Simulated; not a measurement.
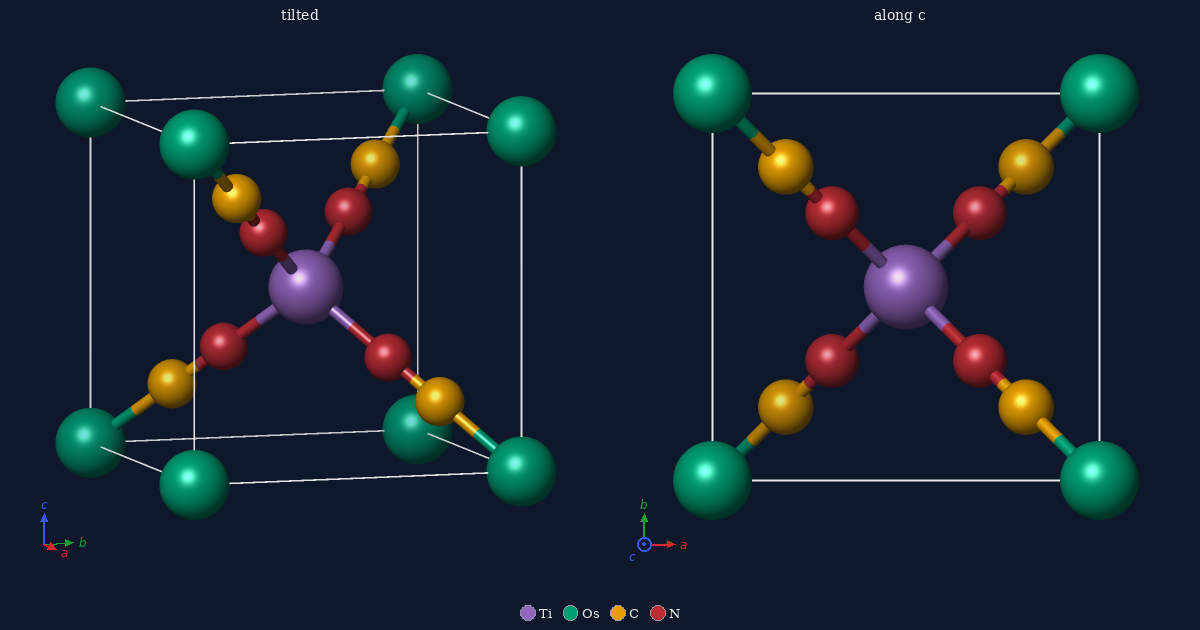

An orthographic ball-and-stick view of the structure, slightly off an axis and along the c axis. The conventional unit cell is drawn as a box. Cell: a = 5.82 Å, b = 5.82 Å, c = 5.82 Å, α = 90.00°, β = 90.00°, γ = 90.00°.

The cell started as a structure type filled with these elements by a generator (whether the compound takes this form wasn't checked). Earlier steps of the study may have refined or changed the cell and positions. It was run through an electronic-structure code as a DFT input.

**State composition, symmetry and coordination.**

The structure is one of TiOsC₄N₄. The structure has P-43m (No. 215) symmetry and a primitive cubic lattice. With Z = 1, the cell contains 1 Ti, 1 Os, 4 C, 4 N. Ti is linked to four N in a tetrahedral arrangement at about 1.9 Å. The Os atoms are each bonded to four C in a tetrahedral arrangement at about 1.9 Å. C is linked to one Os and one N in a nearly linear arrangement (about 1.9 Å to Os, 1.2 Å to N). Each N has one Ti and one C in a nearly linear arrangement (about 1.9 Å to Ti, 1.2 Å to C). The bonds build a three-dimensional framework.

Level of theory and settings: DFT PBE, scalar-relativistic, plane waves, PAW, 420 eV cutoff, Brillouin-zone sampling on an 8×8×8 mesh, Gaussian smearing of 0.1 eV, no spin polarisation.

**Is the electronic structure metallic or gapped?**

A metal: bands cross the Fermi level.

**What are the atomic charges by Bader's partition?**

Ti +2.04 e; Os +1.06 e; C +0.62 e; N -1.40 e.

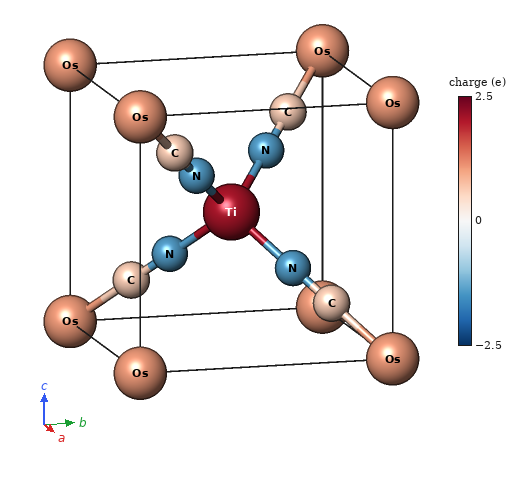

The atoms coloured by those charges. The run's cell of 10 atoms is drawn.

**Does the calculation find this structure at rest?**

Yes. The largest force is 0.01 eV/Å. The pressure is 0.0 GPa, close to zero.

Run time: the PBE single point behind this (10 atoms in its input) took 2.9 min on one thread of Intel Xeon 6975P-C (Granite Rapids), with a peak memory of 0.84 GiB. Command: `dft run input.yaml --threads 1 --pin off --max-ram 2560MiB --backend cpu --events-out ev --progress --plain --runs-dir out`. The host was shared with other jobs. The program was a development build.
